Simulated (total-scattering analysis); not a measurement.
# The surroundings of an atom in glassy B₂O₃

Glassy B₂O₃ at 300 K, in a periodic box of 70 atoms; ab initio molecular dynamics, DFT, PBE-D3(BJ), Gaussian and plane waves, DZVP-MOLOPT-SR basis, GTH potentials, 400 Ry, CSVR thermostat, no spin, fixed volume, run in CP2K. The density is 1.55 g/cm³. All curves are averages over 0.8 ps. Such a short run of a small cell gives bond lengths well, but not slow rearrangements or the number of rare bonds. It starts from the last frame of a classical run.

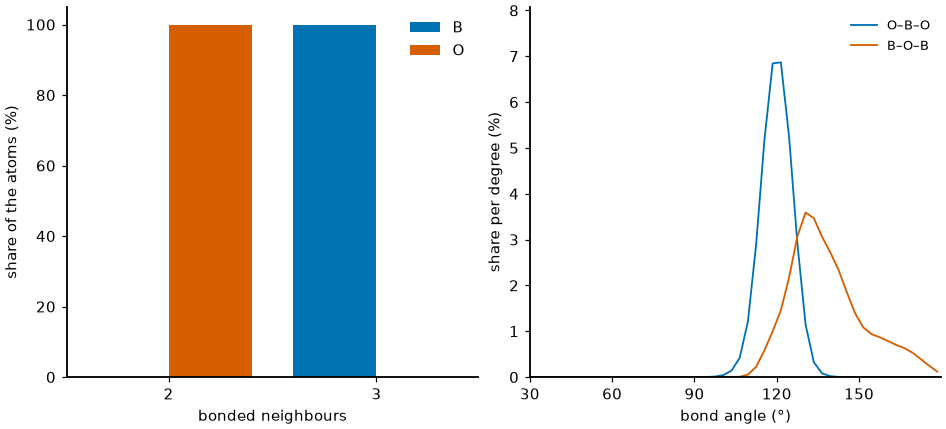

Two atoms count as bonded up to 1.78 Å for B–O, the first minimum of their pair function; no other pairs are counted. All B atoms have three neighbours. All O atoms have two neighbours. The O–B–O angle is most often about 120°, near the 120° in a flat triangle. The B–O–B angle is most often about 131°, the angle at the corner that two polyhedra share.

Values given without a source come from calculations.

The run (CP2K, dynamics, PBE-D3(BJ), B2O3, 70 atoms, basis DZVP) took 2.1 h on 4 MPI ranks of Arm Neoverse V1, shared host.
